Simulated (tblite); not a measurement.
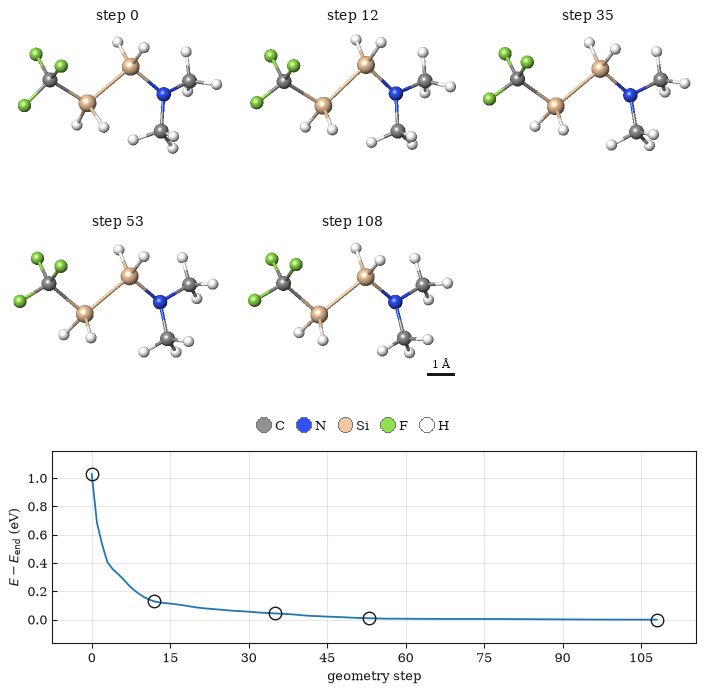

Frames of a relaxation of C₃H₁₀F₃NSi₂, marked on the history of the run. The picture is a ball-and-stick view, seen at a tilt.

Theory: GFN2-xTB geometry optimisation, gas phase (tblite 0.8.0). 

Q: Describe the path.

A: Over 108 geometry steps the energy falls by 1.029 eV. An H atom moves most after the best rigid fit: 0.86 Å. Largest moves by element: H 0.86 Å, F 0.48 Å, C 0.32 Å, Si 0.24 Å, N 0.21 Å. Some distances before and after: C–Si 1.845 → 1.942 Å, Si–Si 2.243 → 2.312 Å, C–N 1.386 → 1.442 Å, C–F 1.393 → 1.346 Å. Among the angles between lasting bonds that change: Si–Si–H 106.1° → 120.1°, Si–Si–H 108.0° → 121.5°, C–Si–H 112.9° → 101.3°. From step 0 to 12: H atoms move most (0.29 Å), energy −0.900 eV. From step 12 to 35: an H atom moves most (0.32 Å), energy −0.084 eV. From step 35 to 53: an H atom moves most (0.25 Å), energy −0.034 eV. From step 53 to 108: an H atom moves most (0.26 Å), energy −0.011 eV.

The GFN2-xTB geometry optimisation behind this (19 atoms in its input) took 0.99 s (wall time) on one thread of Arm Neoverse V1, with a peak memory of 0.18 GiB. The host was shared with other jobs.
